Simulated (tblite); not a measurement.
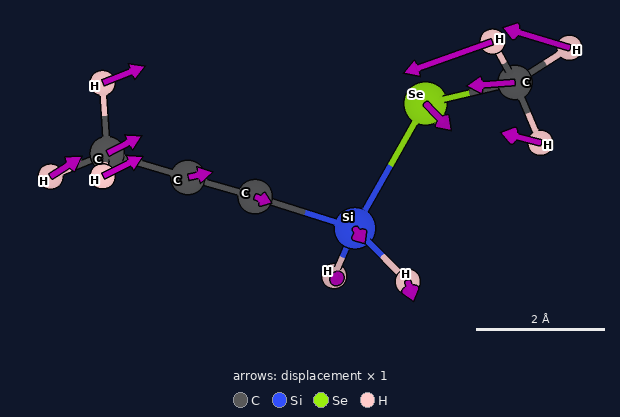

A relaxation of C₄H₈SeSi. The starting structure is drawn; purple arrows show the displacements, at their true length. The two geometries are superimposed by the best rigid fit.

A ball-and-stick model, seen at a tilt.

Computed with tblite, GFN2-xTB geometry optimisation, gas phase. 

**What happened in the run?**

Over 149 geometry steps the energy falls by 0.277 eV. An H atom moves most after the best rigid fit: 1.52 Å. Largest moves by element: H 1.52 Å, C 0.80 Å, Se 0.69 Å, Si 0.38 Å. Some distances before and after: C–H 1.129 → 1.090 Å, C–Se 1.938 → 1.956 Å, C–C 1.461 → 1.444 Å, H–Si 1.475 → 1.465 Å. Among the angles between lasting bonds that change: Si–Se–C 111.2° → 96.9°, Se–Si–H 112.3° → 104.8°, H–C–H 104.1° → 108.9°. Among other motions, groups turn about Se–Si by about 45°, C–Se by about 35°.

Run time: the GFN2-xTB geometry optimisation behind this (14 atoms in its input) needed 1.6 s of wall time on one thread of Arm Neoverse N1, with a peak memory of 0.18 GiB. The host was shared with other jobs, which can slow a run.
